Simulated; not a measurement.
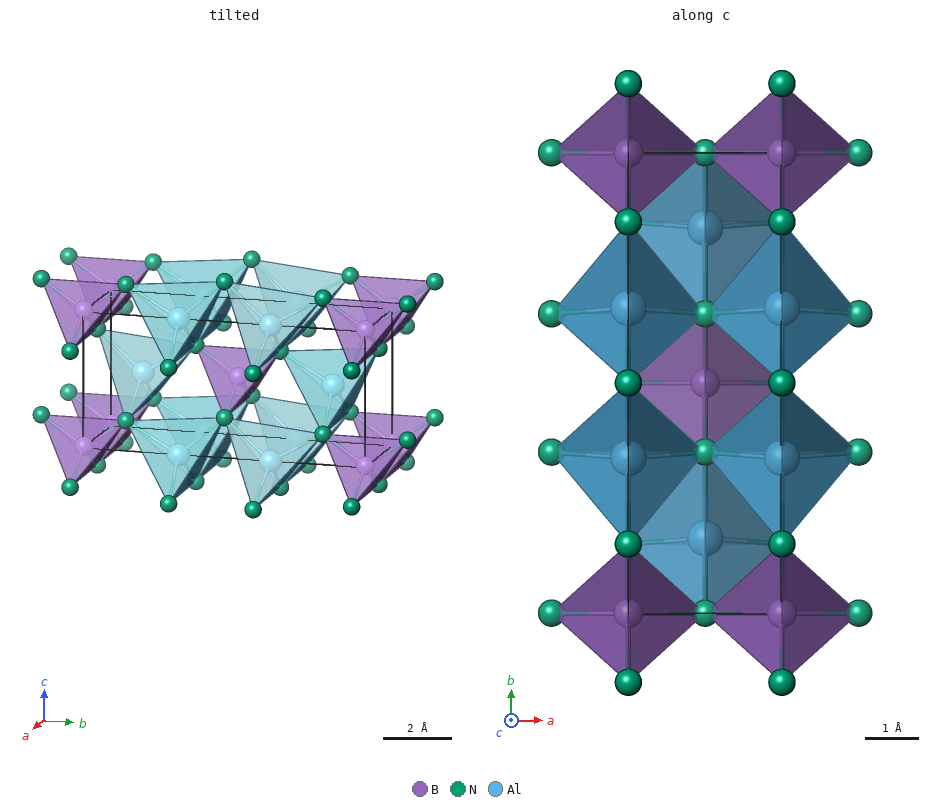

An orthographic polyhedral view of the structure, slightly off an axis and along the c axis. The edges of the conventional unit cell are marked. A few atoms beyond the faces are included.

Al2BN3, space group Imm2 (No. 44), a = 2.912 Å, b = 8.727 Å, c = 4.171 Å, α = 90.00°, β = 90.00°, γ = 90.00°. The model was built from a structure type filled with these elements by a generator (whether the compound takes this form wasn't checked). Earlier steps of the study, as a rule a relaxation of our own, may have changed the cell and positions, so they can lie some per cent off the listed ones. It went into a calculation with the program.

This one geometry was computed with an electronic-structure code (DFT, plane waves, PAW) at four levels of theory: PBE, r2SCAN, PBE0 and HSE06. It was relaxed beforehand with r2SCAN.

> Which level gives the highest pressure at this volume, and what does that say about its equilibrium volume?

Highest: PBE (4.6 GPa), which points to the largest equilibrium volume. Lowest, with the smallest volume: PBE0 (-1.7 GPa) and HSE06 (-1.7 GPa). Levels within 0.5 GPa of each other can't be told apart.

> How does the band gap change with the level of theory?

PBE: a gap of 3.04 eV, indirect; r2SCAN: a gap of 3.60 eV, indirect; HSE06: a gap of 4.27 eV, indirect; PBE0: a gap of 5.01 eV, indirect.

> Collect the results in a table.

| level | cutoff (eV) | k-mesh of the run's cell | gap (eV) | pressure (GPa) |
| --- | --- | --- | --- | --- |
| PBE | 420 | 10×10×10 | 3.04 | 4.6 |
| r2SCAN | 500 | 10×10×10 | 3.60 | 0.0 |
| PBE0 | 420 | 6×6×6 | 5.01 | -1.7 |
| HSE06 | 420 | 6×6×6 | 4.27 | -1.7 |

Gaps are taken on the k-mesh, the band path or extra points of each run.

Wall-clock times with 6 atoms in the input: PBE band structure, 12 s; r2SCAN single point, 24 s; HSE06 single point, 3.7 min; PBE0 single point, 4.6 min. They ran on 4 threads of Intel Xeon at 2.5 GHz (Skylake/Cascade Lake). Launch command: `dft run input.yaml --threads 4 --pin off --max-ram 6451MiB --backend cpu --events-out ev --progress --plain --runs-dir out`. Each time covers all that its run computed. The hosts were shared with other jobs. The program was a development build.
